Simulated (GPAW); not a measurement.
# Band structure of CdO

A single layer of CdO with a hexagonal cell, flat; a = 3.657 Å in the plane. These bands were calculated in GPAW with the PBE functional (a plane-wave cutoff of 600 eV). Dots are the computed points. Zero is the top of the valence band.

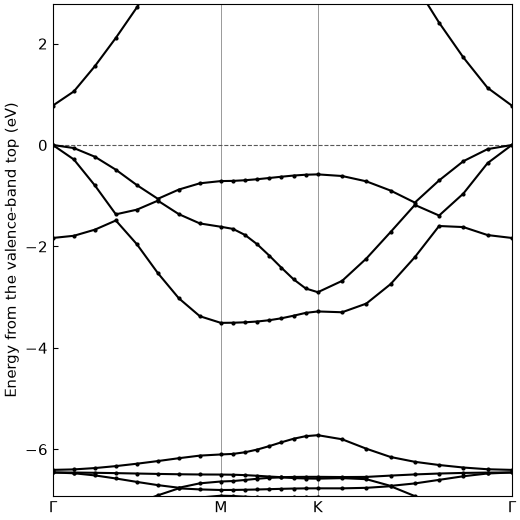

Both band edges lie at Γ on this path. The gap is 0.78 eV and direct on this path, to within 0.01 eV. The top valence bands (3 of them) reach down to −3.5 eV. PBE as a rule gives too small a gap, so the measured one is probably larger. The run leaves out spin–orbit coupling, which splits some of these bands by up to a few tenths of an eV.

Wall times in the study that this comes from, which may hold more runs than are used here (GPAW, PBE, CdO, 2 atoms, cutoff 600 eV), all on 8 MPI ranks of Arm Neoverse N1, shared host:

| run | k-mesh | wall time |
| --- | --- | --- |
| SCF | 9×9×1 | 8.6 s |
| bands | – | 12 s |

Each time is that of one step. Some steps read the files of earlier runs, which need not all be listed here.
